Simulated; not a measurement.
**KRu: a trial structure relaxed**

Where does KRu go from the start given, CuAu (L1_0) type (P4/mmm, No. 123)?

Method: DFT PBE, scalar-relativistic, plane waves, PAW.

### Step 1. The starting structure

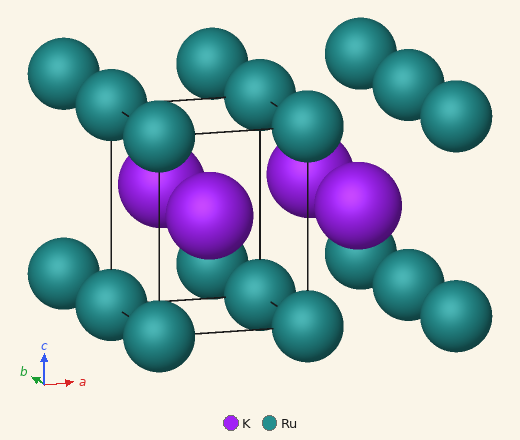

The starting structure, seen slightly off an axis (potassium purple, ruthenium teal). 2×2×1 cells are drawn. Atoms on the faces are drawn again on the opposite ones.

Coordinates:

```
K Ru
1.0
     3.40896    0.00000    0.00000
     0.00000    3.40896    0.00000
     0.00000    0.00000    4.46818
K Ru
1 1
Cartesian
  1.7045 1.7045 2.2341
  0.0000 0.0000 0.0000
```

This is candidate A: CuAu (L1_0) type (P4/mmm, No. 123).

### Step 2. A first look at the start (candidate A)

Contents of input.yaml:

```yaml
crystal:
  lattice:
    - [3.4089629058, 0.0, 0.0]
    - [0.0, 3.4089629058, 0.0]
    - [0.0, 0.0, 4.4681763801]
  atoms:
    - { symbol: K, position: [0.5, 0.5, 0.5] }
    - { symbol: Ru, position: [0.0, 0.0, 0.0] }
basis:
  ecutwfc: 420
kpoints:
  mp_grid: { grid: [6, 6, 4] }
hamiltonian:
  xc: pbe
scf:
  occupations: { method: gaussian, width: 0.1 }
  lower_state_search: "off"
output:
  forces: true
  stress: true
  eigenvalues: true
```

The run is started by

```sh
dft run input.yaml --threads 1 --pin off --max-ram 2560MiB --backend cpu --events-out ev --progress --plain --runs-dir out
```

Log, shortened:

```text
Warning: RAYON_NUM_THREADS=1 ignored (pool sized by the plan → 1); use --threads N
[...]
Pseudopotentials: kind: paw
Pseudopotential: K, paw, valence charge 9, recommended cutoff 420 eV (normal), K.paw
Pseudopotential: Ru, paw, valence charge 16, recommended cutoff 420 eV (normal), Ru.paw
Functional definition: PBE
[...]
Crystal: 2 atoms, lattice volume = 51.925 Å³
Basis set: ecut = 420 eV, 1011 PW (Γ), exchange–correlation on 48×48×60 points (8 copies of the dense FFT grid, shifted against one another)
Bands: 17, of which v1, the nominal top of the filled ones, is band 13 counted from 1 (12 counted from 0)
Symmetry: 16 space group operations
Space group: P4/mmm (ITA 123), of the structure as read, at distance tolerance 3.7e-5 Å
[...]
SCF converged after 7 iterations
Free energy (F): -7412.388667 eV
[...]
E sigma→0 (E₀):  -7412.370680 eV
Entropy (-TS):   -0.035973 eV (-17.987 meV/atom)
Fermi energy:    8.393810 eV
[...]
--- Forces (eV/Å), atoms counted from 1 ---
  atom   1  K      0.00000000     0.00000000     0.00000000
  atom   2  Ru    -0.00000000     0.00000000     0.00000000
[...]
--- Stress (GPa, compression-positive) ---
       -6.213918       0.000000       0.000000
        0.000000      -6.213918       0.000000
        0.000000       0.000000       3.931183
  P = ⅓ Tr σ = -2.8322 GPa (-28.322 kbar)
--- Band table (eV; the first three rows and the last of 30) ---
  k-point 0: bands = ["-62.8893", "-32.9789", "-32.9789", "-32.7813", "-21.4054", "-4.9045", "-4.6570", "-4.6570", "5.1301", "6.8600", "7.0505", "8.4291", "8.4291", "8.7702", "13.5837", "13.8463", "14.0248"]
[...]
```

Run time: 1.2 s. Hardware: 1 thread of Arm Neoverse V2, shared host; peak memory 0.29 GiB.

Read-out: pressure -2.8 GPa, largest force 0.00 eV/Å, gap on this mesh none (metal). By this gap the next run takes a mesh of 16×16×12.

### Step 3. Full relaxation (candidate A)

input.yaml, as its differences from that of step 2:

```diff
@@ -11,3 +11,3 @@
 kpoints:
-  mp_grid: { grid: [6, 6, 4] }
+  mp_grid: { grid: [16, 16, 12] }
 hamiltonian:
@@ -16,3 +16,2 @@
   occupations: { method: gaussian, width: 0.1 }
-  lower_state_search: "off"
 output:
@@ -21 +20,6 @@
   eigenvalues: true
+relax:
+  adjacent_minimum: "off"
+  f_tol: 0.01
+  max_steps: 80
+  cell: { stress_tol: 0.05 }
```

The run is started by

```sh
dft run input.yaml --threads 1 --pin off --max-ram 2560MiB --backend cpu --events-out ev --progress --plain --runs-dir out
```

Log:

```text
Warning: RAYON_NUM_THREADS=1 ignored (pool sized by the plan → 1); use --threads N
Engine: dft, aarch64-unknown-linux-gnu
Pseudopotentials: kind: paw
Pseudopotential: K, paw, valence charge 9, recommended cutoff 420 eV (normal), K.paw
Pseudopotential: Ru, paw, valence charge 16, recommended cutoff 420 eV (normal), Ru.paw
Functional definition: PBE
  parameter kappa = 0.804
  parameter beta = 0.06672455060314922
  exchange = pbe_x(kappa = kappa, mu = beta*pi^2/3)
  correlation = pbe_c(beta = beta)
Crystal: 2 atoms, lattice volume = 51.925 Å³
Basis set: ecut = 420 eV, 1011 PW (Γ), exchange–correlation on 48×48×60 points (8 copies of the dense FFT grid, shifted against one another)
Bands: 17, of which v1, the nominal top of the filled ones, is band 13 counted from 1 (12 counted from 0)
Symmetry: 16 space group operations
Space group: P4/mmm (ITA 123), of the structure as read, at distance tolerance 3.7e-5 Å
k-points: 315 of 3072
Non-local potential: K, projectors of the file, l = 0: 3, l = 1: 2, l = 2: 2
Non-local potential: Ru, projectors of the file, l = 0: 3, l = 1: 2, l = 2: 2, l = 3: 1
PAW form: soft (Blöchl's): semilocal exchange-correlation on the pseudo side does not see the compensation charge
PAW one-centre angular grid: K, 110 points (default); XC on 64 Gauss nodes
PAW one-centre angular grid: Ru, 590 points (default); XC on 64 Gauss nodes
Initial density: superposition of atomic densities (neutral atoms: chi_scale 0, normalization atom), corrected by the library's trained network
Initial wavefunctions: pseudopotential atomic-orbital guess
Functional: x = pbe(κ = 0.804, μ = 0.2195149727645171), c = pbe(β = 0.06672455060314922)
SCF iter   1: F=—  HF=-7412.420989 eV  |F-HF|=—  |Δ(HF+E_count)|=         —  Δρ=6.02e-3  dr2=1.01e-2  ethr=1.77e-3  ⟨swp⟩=5.6  Hψ=27857  notcnv=0
preconditioner: auto → Kerker (q_TF=auto, 2.415 Å⁻¹)  [metal: Δε(μ)=0.002 eV  Ē_g=9.117 eV  σ=0.100 eV  W_gap=0.01  n_scr=14 (ndim 8)  ℏωp=20.0 eV  f_vac=0.000  D(μ)=9.16/eV (n_scr^D=148)]
SCF iter   2: F=—  HF=-7412.420432 eV  |F-HF|=—  |Δ(HF+E_count)|=   5.58e-4  Δρ=2.34e-3  dr2=9.48e-4  ethr=4.03e-5  ⟨swp⟩=1.1  Hψ=7892  notcnv=0
SCF iter   3: F=—  HF=-7412.420483 eV  |F-HF|=—  |Δ(HF+E_count)|=   5.16e-5  Δρ=1.01e-3  dr2=3.62e-4  ethr=3.79e-6  ⟨swp⟩=1.2  Hψ=5490  notcnv=0
SCF iter   4: F=—  HF=-7412.420535 eV  |F-HF|=—  |Δ(HF+E_count)|=   5.17e-5  Δρ=2.50e-4  dr2=2.37e-5  ethr=1.45e-6  ⟨swp⟩=1.5  Hψ=5568  notcnv=0
SCF iter   5: F=—  HF=-7412.420571 eV  |F-HF|=—  |Δ(HF+E_count)|=   3.61e-5  Δρ=7.33e-5  dr2=2.58e-6  ethr=9.46e-8  ⟨swp⟩=2.1  Hψ=7278  notcnv=0
SCF iter   6: F=—  HF=-7412.420572 eV  |F-HF|=—  |Δ(HF+E_count)|=   1.37e-6  Δρ=2.02e-5  dr2=2.91e-7  ethr=1.03e-8  ⟨swp⟩=2.4  Hψ=7741  notcnv=0
SCF iter   7: F=-7412.420572 eV  HF=-7412.420572 eV  |F-HF|=9.09e-10  |Δ(HF+E_count)|=   1.35e-8  Δρ=5.38e-6  dr2=1.76e-8  ethr=4.00e-10  ⟨swp⟩=4.5  Hψ=18835  notcnv=0
SCF 1 converged in 7 iterations: F = -7412.420572 eV  dr2 = 1.76e-8
relax step   1: F+E_penalty+E_count = -7412.42057248 eV  Δ(F+E_penalty+E_count) = +0.000e0 eV  max|allowed force component| = 4.635e-30 eV/Å  Δτ_max = 0.0000 Å  P = -2.877 GPa  Ω = 51.925 Å³  (7 SCF iters, dr2 threshold 1.00e-7 eV, accepted)
Crystal: 2 atoms, lattice volume = 49.303 Å³
Basis set: ecut = 420 eV, 983 PW (Γ), exchange–correlation on 48×48×60 points (8 copies of the dense FFT grid, shifted against one another)
Initial density: handed on by an earlier stage of this run
Initial wavefunctions: those handed on with the density
iter 1 solved again at ethr=1.07e-3 eV; its pass at ethr=3.10e-3 eV (dr2=2.67e-1 eV) is discarded
SCF iter   1: F=—  HF=-7412.802999 eV  |F-HF|=—  |Δ(HF+E_count)|=         —  Δρ=2.39e-2  dr2=2.64e-1  ethr=1.07e-3  ⟨swp⟩=1.0  Hψ=36386  notcnv=0
preconditioner: auto → Kerker (q_TF=auto, 2.436 Å⁻¹)  [metal: Δε(μ)=0.004 eV  Ē_g=9.309 eV  σ=0.100 eV  W_gap=0.02  n_scr=14 (ndim 8)  ℏωp=20.5 eV  f_vac=0.000  D(μ)=5.48/eV (n_scr^D=74)]
SCF iter   2: F=—  HF=-7412.764021 eV  |F-HF|=—  |Δ(HF+E_count)|=   3.90e-2  Δρ=1.08e-2  dr2=5.38e-2  ethr=1.06e-3  ⟨swp⟩=1.6  Hψ=5650  notcnv=0
SCF iter   3: F=—  HF=-7412.756654 eV  |F-HF|=—  |Δ(HF+E_count)|=   7.37e-3  Δρ=2.76e-3  dr2=5.83e-3  ethr=2.15e-4  ⟨swp⟩=1.0  Hψ=5410  notcnv=0
SCF iter   4: F=—  HF=-7412.755805 eV  |F-HF|=—  |Δ(HF+E_count)|=   8.49e-4  Δρ=7.66e-4  dr2=5.79e-4  ethr=2.33e-5  ⟨swp⟩=2.0  Hψ=7089  notcnv=0
SCF iter   5: F=—  HF=-7412.755656 eV  |F-HF|=—  |Δ(HF+E_count)|=   1.49e-4  Δρ=3.34e-4  dr2=1.08e-4  ethr=2.32e-6  ⟨swp⟩=2.3  Hψ=6794  notcnv=0
SCF iter   6: F=—  HF=-7412.755566 eV  |F-HF|=—  |Δ(HF+E_count)|=   9.00e-5  Δρ=1.79e-4  dr2=1.53e-5  ethr=4.31e-7  ⟨swp⟩=2.1  Hψ=6367  notcnv=0
SCF iter   7: F=—  HF=-7412.755566 eV  |F-HF|=—  |Δ(HF+E_count)|=   2.13e-7  Δρ=3.39e-5  dr2=5.16e-7  ethr=6.13e-8  ⟨swp⟩=2.3  Hψ=7567  notcnv=0
SCF iter   8: F=-7412.755566 eV  HF=-7412.755566 eV  |F-HF|=1.02e-9  |Δ(HF+E_count)|=   1.01e-7  Δρ=7.67e-6  dr2=3.02e-8  ethr=8.00e-10  ⟨swp⟩=5.1  Hψ=24178  notcnv=0
SCF 2 converged in 8 iterations: F = -7412.755566 eV  dr2 = 3.02e-8
relax step   2: F+E_penalty+E_count = -7412.75556616 eV  Δ(F+E_penalty+E_count) = -3.350e-1 eV  max|allowed force component| = 1.302e-29 eV/Å  Δτ_max = 0.0000 Å  P = -2.980 GPa  Ω = 49.303 Å³  energy of the carried Pulay correction = +3.935e-4 eV  (8 SCF iters, dr2 threshold 2.00e-7 eV, accepted)
Crystal: 2 atoms, lattice volume = 46.252 Å³
Basis set: ecut = 420 eV, 905 PW (Γ), exchange–correlation on 48×48×60 points (8 copies of the dense FFT grid, shifted against one another)
iter 1 solved again at ethr=6.97e-4 eV; its pass at ethr=3.10e-3 eV (dr2=1.74e-1 eV) is discarded
SCF iter   1: F=—  HF=-7413.190568 eV  |F-HF|=—  |Δ(HF+E_count)|=         —  Δρ=1.79e-2  dr2=1.72e-1  ethr=6.97e-4  ⟨swp⟩=1.5  Hψ=36585  notcnv=0
preconditioner: auto → Kerker (q_TF=auto, 2.462 Å⁻¹)  [metal: Δε(μ)=0.006 eV  Ē_g=9.568 eV  σ=0.100 eV  W_gap=0.03  n_scr=14 (ndim 8)  ℏωp=21.1 eV  f_vac=0.000  D(μ)=4.03/eV (n_scr^D=46)]
SCF iter   2: F=—  HF=-7413.166499 eV  |F-HF|=—  |Δ(HF+E_count)|=   2.41e-2  Δρ=7.06e-3  dr2=4.06e-2  ethr=6.87e-4  ⟨swp⟩=1.5  Hψ=5518  notcnv=0
SCF iter   3: F=—  HF=-7413.160555 eV  |F-HF|=—  |Δ(HF+E_count)|=   5.94e-3  Δρ=2.00e-3  dr2=3.58e-3  ethr=1.62e-4  ⟨swp⟩=1.4  Hψ=5595  notcnv=0
SCF iter   4: F=—  HF=-7413.159985 eV  |F-HF|=—  |Δ(HF+E_count)|=   5.70e-4  Δρ=5.25e-4  dr2=3.64e-4  ethr=1.43e-5  ⟨swp⟩=1.8  Hψ=6023  notcnv=0
SCF iter   5: F=—  HF=-7413.159886 eV  |F-HF|=—  |Δ(HF+E_count)|=   9.89e-5  Δρ=1.93e-4  dr2=3.26e-5  ethr=1.46e-6  ⟨swp⟩=1.9  Hψ=6106  notcnv=0
SCF iter   6: F=—  HF=-7413.159791 eV  |F-HF|=—  |Δ(HF+E_count)|=   9.54e-5  Δρ=6.13e-5  dr2=1.80e-6  ethr=1.30e-7  ⟨swp⟩=2.2  Hψ=7050  notcnv=0
SCF iter   7: F=-7413.159791 eV  HF=-7413.159791 eV  |F-HF|=6.76e-9  |Δ(HF+E_count)|=   5.40e-7  Δρ=1.22e-5  dr2=9.63e-8  ethr=8.00e-10  ⟨swp⟩=5.3  Hψ=25113  notcnv=0
SCF 3 converged in 7 iterations: F = -7413.159791 eV  dr2 = 9.63e-8
relax step   3: F+E_penalty+E_count = -7413.15979136 eV  Δ(F+E_penalty+E_count) = -4.042e-1 eV  max|allowed force component| = 3.994e-30 eV/Å  Δτ_max = 0.0000 Å  P = -2.928 GPa  Ω = 46.252 Å³  energy of the carried Pulay correction = +8.512e-4 eV  (7 SCF iters, dr2 threshold 2.00e-7 eV, accepted)
[... from here on, the SCF cycles and remarks between the steps are left out ...]
relax step   4: F+E_penalty+E_count = -7413.53661178 eV  Δ(F+E_penalty+E_count) = -3.768e-1 eV  max|allowed force component| = 1.015e-28 eV/Å  Δτ_max = 0.0000 Å  P = -1.916 GPa  Ω = 43.027 Å³  energy of the carried Pulay correction = +1.353e-3 eV  (7 SCF iters, dr2 threshold 2.00e-7 eV, accepted)
relax step   5: F+E_penalty+E_count = -7413.79244438 eV  Δ(F+E_penalty+E_count) = -2.558e-1 eV  max|allowed force component| = 8.135e-31 eV/Å  Δτ_max = 0.0000 Å  P = +0.902 GPa  Ω = 39.864 Å³  energy of the carried Pulay correction = +1.880e-3 eV  (6 SCF iters, dr2 threshold 2.00e-7 eV, accepted)
relax step   6: F+E_penalty+E_count = -7413.83584809 eV  Δ(F+E_penalty+E_count) = -4.340e-2 eV  max|allowed force component| = 7.889e-31 eV/Å  Δτ_max = 0.0000 Å  P = -0.571 GPa  Ω = 40.228 Å³  energy of the carried Pulay correction = +1.900e-3 eV  (6 SCF iters, dr2 threshold 2.00e-7 eV, accepted)
relax step   7: F+E_penalty+E_count = -7413.83640857 eV  Δ(F+E_penalty+E_count) = -5.605e-4 eV  max|allowed force component| = 8.012e-31 eV/Å  Δτ_max = 0.0000 Å  P = +0.090 GPa  Ω = 39.890 Å³  energy of the carried Pulay correction = +1.944e-3 eV  (6 SCF iters, dr2 threshold 2.00e-7 eV, accepted)
relax step   8: F+E_penalty+E_count = -7413.83641540 eV  Δ(F+E_penalty+E_count) = -6.824e-6 eV  max|allowed force component| = 3.155e-30 eV/Å  Δτ_max = 0.0000 Å  P = +0.002 GPa  Ω = 39.935 Å³  energy of the carried Pulay correction = +1.938e-3 eV  (6 SCF iters, dr2 threshold 2.37e-8 eV, accepted)
relax step   9: F+E_penalty+E_count = -7413.86842498 eV  Δ(F+E_penalty+E_count) = -3.201e-2 eV  max|allowed force component| = 4.930e-32 eV/Å  Δτ_max = 0.0000 Å  P = +1.220 GPa  Ω = 39.935 Å³  stress off target by 3.47e0 GPa  SCF on the basis re-selected at this cell (its energy is not comparable with the rows above)  (7 SCF iters)
relax step  10: F+E_penalty+E_count = -7413.87730610 eV  Δ(F+E_penalty+E_count) = -8.881e-3 eV  max|allowed force component| = 8.135e-31 eV/Å  Δτ_max = 0.0000 Å  P = +0.404 GPa  Ω = 40.445 Å³  energy of the carried Pulay correction = -5.484e-5 eV  (6 SCF iters, dr2 threshold 2.00e-7 eV, accepted)
relax step  11: F+E_penalty+E_count = -7413.87842325 eV  Δ(F+E_penalty+E_count) = -1.117e-3 eV  max|allowed force component| = 1.188e-29 eV/Å  Δτ_max = 0.0000 Å  P = +0.030 GPa  Ω = 40.696 Å³  energy of the carried Pulay correction = -8.137e-5 eV  (6 SCF iters, dr2 threshold 2.00e-7 eV, accepted)
relax step  12: F+E_penalty+E_count = -7413.87842456 eV  Δ(F+E_penalty+E_count) = -1.306e-6 eV  max|allowed force component| = 9.491e-30 eV/Å  Δτ_max = 0.0000 Å  P = +0.000 GPa  Ω = 40.716 Å³  energy of the carried Pulay correction = -8.378e-5 eV  (6 SCF iters, dr2 threshold 1.05e-8 eV, accepted)
Basis set: ecut = 420 eV, 807 PW (Γ), exchange–correlation on 36×36×80 points (8 copies of the dense FFT grid, shifted against one another)
iter 1 solved again at ethr=8.69e-6 eV; its pass at ethr=3.10e-3 eV (dr2=2.17e-3 eV) is discarded
SCF iter   1: F=—  HF=-7413.878975 eV  |F-HF|=—  |Δ(HF+E_count)|=         —  Δρ=6.28e-5  dr2=1.11e-7  ethr=8.69e-6  ⟨swp⟩=2.1  Hψ=39597  notcnv=0
eigensolver tolerance schedule: the retry pair's looser diagonalisation over-reported the residual by 19533.32 of it (diagonalisation noise at an unbounded share of the residual, at the tolerance the schedule requests for it); recorded, not acted on — ethr = c·dr2/N_el stays at c = 1.0e-1
preconditioner: auto → none  [metal: Δε(μ)=0.006 eV  Ē_g=10.284 eV  σ=0.100 eV  W_gap=0.03  n_scr=8 (ndim 8)  ℏωp=22.5 eV  f_vac=0.000  D(μ)=2.79/eV (n_scr^D=38)]
SCF iter   2: F=—  HF=-7413.878509 eV  |F-HF|=—  |Δ(HF+E_count)|=   4.66e-4  Δρ=3.06e-5  dr2=3.12e-8  ethr=4.45e-10  ⟨swp⟩=2.9  Hψ=10658  notcnv=0
SCF iter   3: F=—  HF=-7413.878511 eV  |F-HF|=—  |Δ(HF+E_count)|=   1.81e-6  Δρ=1.54e-5  dr2=6.01e-9  ethr=1.25e-10  ⟨swp⟩=2.0  Hψ=7151  notcnv=0
SCF iter   4: F=—  HF=-7413.878512 eV  |F-HF|=—  |Δ(HF+E_count)|=   6.20e-7  Δρ=8.16e-7  dr2=2.12e-10  ethr=2.41e-11  ⟨swp⟩=2.0  Hψ=7926  notcnv=0
SCF iter   5: F=—  HF=-7413.878512 eV  |F-HF|=—  |Δ(HF+E_count)|=  1.00e-10  Δρ=3.39e-7  dr2=3.30e-11  ethr=1.00e-12  ⟨swp⟩=2.2  Hψ=8100  notcnv=0
SCF iter   6: F=-7413.878512 eV  HF=-7413.878512 eV  |F-HF|=2.73e-12  |Δ(HF+E_count)|=  4.18e-11  Δρ=8.84e-8  dr2=1.89e-12  ethr=1.00e-12  ⟨swp⟩=5.0  Hψ=19863  notcnv=0
SCF 13 converged in 6 iterations: F = -7413.878512 eV  dr2 = 1.89e-12
relax step  13: F+E_penalty+E_count = -7413.87851185 eV  Δ(F+E_penalty+E_count) = -8.729e-5 eV  max|allowed force component| = 9.466e-30 eV/Å  Δτ_max = 0.0000 Å  P = +0.000 GPa  Ω = 40.716 Å³  stress off target by 3.89e-3 GPa  SCF on the basis re-selected at this cell (its energy is not comparable with the rows above)  (6 SCF iters)
basis re-selected at this cell: Δ(F+E_penalty+E_count) = -8.729e-5 eV, ΔP = +0.000 GPa vs the last step (what re-selecting the basis moved, of the pressure what is left beyond the Pulay correction that the steps carried, after the strain that the cell walked since its last selection, with what the two solves' SCF thresholds leave and, on support functions, any second-order correction that the steps lacked; it is no measure of the basis error at this ecutwfc). The dense FFT grid was sized anew with the basis: this SCF ran on 18×18×40 points, the steps before it on 20×20×40, so part of this shift can come from that change (see relax.cell in the input reference). This SCF's stress stands 3.89e-3 GPa from its target on what of the cell is left free (relax.cell.stress_tol is 5.00e-2 GPa) and its largest allowed force component is 9.47e-30 eV/Å (relax.f_tol is 1.00e-2 eV/Å): within both
SCF converged after 6 iterations
Free energy (F): -7413.878512 eV
Harris-Foulkes:  -7413.878512 eV  (|F-HF|=2.73e-12)
Internal energy: -7413.864545 eV  (E = F + TS)
E sigma→0 (E₀):  -7413.871529 eV
Entropy (-TS):   -0.013967 eV (-6.983 meV/atom)
Fermi energy:    12.537735 eV
--- Per-component energies (eV) ---
  E_band       = -256.889383
  E_kinetic    = 770.189825
  E_local      = -2428.442667  (includes V_loc(G=0)·N_el)
  E_nonlocal   = 358.723220
  E_hartree    = 849.010916
  E_xc         = -324.646391
  E_vxc        = -402.648449  (∫ρ·V_xc dr)
  E_paw        = -4243.898122  (= ΣΔE_a)
  E_vpaw       = -252.732910  (= ΣTr[D̂ρ^β])
  E_aug_tail   = -0.000186  (compensation charges beyond the density's cutoff)
  E_ewald      = -2394.801140
  E_smearing   = -0.013967  (= −TS)
  E_closure    = -0.000000  (closes the sum)
  Σ components = -7413.878512   (vs F -7413.878512, Δ=0.00e0)
--- Forces (eV/Å), atoms counted from 1 ---
  atom   1  K     -0.00000000    -0.00000000     0.00000000
  atom   2  Ru     0.00000000    -0.00000000     0.00000000
  max |Σ_I F_I| component: 1.89e-29 eV/Å
--- Stress (GPa, compression-positive) ---
       -0.001199       0.000000       0.000000
        0.000000      -0.001199       0.000000
        0.000000       0.000000       0.003890
  P = ⅓ Tr σ = 0.0005 GPa (0.005 kbar)
--- Band table (eV; the first three rows and the last of 315) ---
  k-point 0: bands = ["-59.7205", "-29.5282", "-29.5282", "-29.4844", "-19.8552", "-3.0305", "-1.6035", "-1.6035", "7.5143", "8.8423", "9.9600", "12.9252", "12.9252", "13.8320", "14.0519", "14.9572", "15.7096"]
  k-point 1: bands = ["-59.7205", "-29.5282", "-29.5282", "-29.4844", "-19.8551", "-3.0336", "-1.6036", "-1.6036", "7.5450", "8.8427", "9.9839", "12.9275", "12.9275", "13.8321", "13.8394", "15.0558", "15.7066"]
  k-point 2: bands = ["-59.7205", "-29.5282", "-29.5282", "-29.4844", "-19.8547", "-3.0421", "-1.6037", "-1.6037", "7.6302", "8.8437", "10.0587", "12.9340", "12.9340", "13.3732", "13.8321", "15.2049", "15.6987"]
  k-point 314: bands = ["-59.6071", "-30.0028", "-30.0028", "-29.3709", "-18.6530", "-4.0929", "-4.0929", "-1.9787", "8.5476", "10.6073", "10.6073", "12.4091", "12.4994", "15.2301", "15.8425", "15.8425", "19.6098"]
--- Relaxed structure (11 steps of the walk, 11 accepted, 2 SCFs on fresh bases) ---
  F+E_penalty+E_count = -7413.87851185 eV   max|allowed force component| = 9.466e-30 eV/Å   (the final SCF, on the basis selected at the relaxed cell)
  cell:  # Å, volume = 40.7159 Å³
    - [2.6902939309805216, 3.948622421537998e-33, 0.0]
    - [5.004521453481307e-33, 2.6902939309805216, 0.0]
    - [0.0, 0.0, 5.625538950760505]
  atoms:
    - { symbol: K, position: [0.49999999999999994, 0.49999999999999994, 0.49999999999999994] }
    - { symbol: Ru, position: [-3.7572090986287444e-35, -2.3172214705199303e-36, 0.0] }
```

Run time: 2.3 min. Hardware: 1 thread of Arm Neoverse V2, shared host; peak memory 0.56 GiB.

Relaxation path:

| step | energy from step 1 (eV/cell) | largest force component (eV/Å) | pressure (GPa) | volume (Å³) |
| --- | --- | --- | --- | --- |
| 1 | 0.0000 | 0.0000 | -2.88 | 51.92 |
| 2 | -0.3350 | 0.0000 | -2.98 | 49.30 |
| 3 | -0.7392 | 0.0000 | -2.93 | 46.25 |
| 4 | -1.1160 | 0.0000 | -1.92 | 43.03 |
| 5 | -1.3719 | 0.0000 | 0.90 | 39.86 |
| 6 | -1.4153 | 0.0000 | -0.57 | 40.23 |
| 7 | -1.4158 | 0.0000 | 0.09 | 39.89 |
| 8 | -1.4158 | 0.0000 | 0.00 | 39.94 |
| 9 | -1.4479 | 0.0000 | 1.22 | 39.94 |
| 10 | -1.4567 | 0.0000 | 0.40 | 40.45 |
| 11 | -1.4579 | 0.0000 | 0.03 | 40.70 |
| 12 | -1.4579 | 0.0000 | 0.00 | 40.72 |
| 13 | -1.4579 | 0.0000 | 0.00 | 40.72 |

Step 1 is the start. Steps 9, 13 each repeat the geometry before them on a plane-wave basis chosen anew, so the energy can jump there without any move.

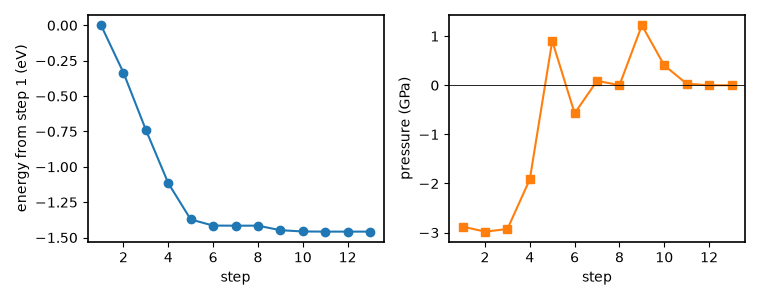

Energy and pressure along the relaxation.

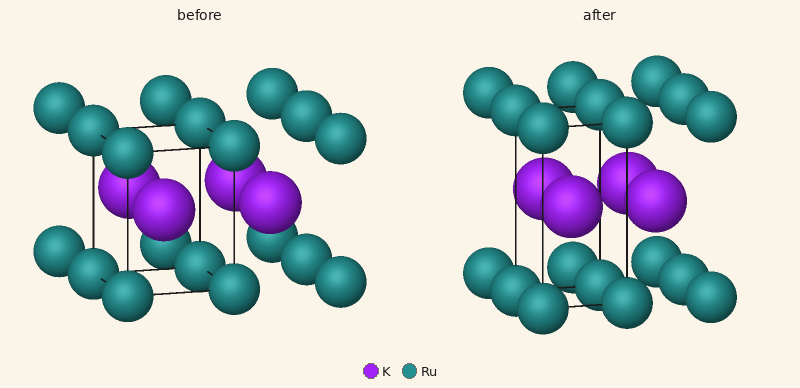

The structure before (left) and after (right) the relaxation, drawn at the same scale.

|  | before | after | change |
| --- | --- | --- | --- |
| a (Å) | 3.409 | 2.690 | -21.1 % |
| b (Å) | 3.409 | 2.690 | -21.1 % |
| c (Å) | 4.468 | 5.626 | +25.9 % |
| volume (Å³/atom) | 25.96 | 20.36 | -21.6 % |
| shortest distance (Å) | 3.287 | 2.690 | -18.1 % |
| space group (0.01 Å) | P4/mmm | P4/mmm | same |

The run keeps the 16 symmetry operations of the start, so it could not have lowered the symmetry.

[end of part 1 of 3]
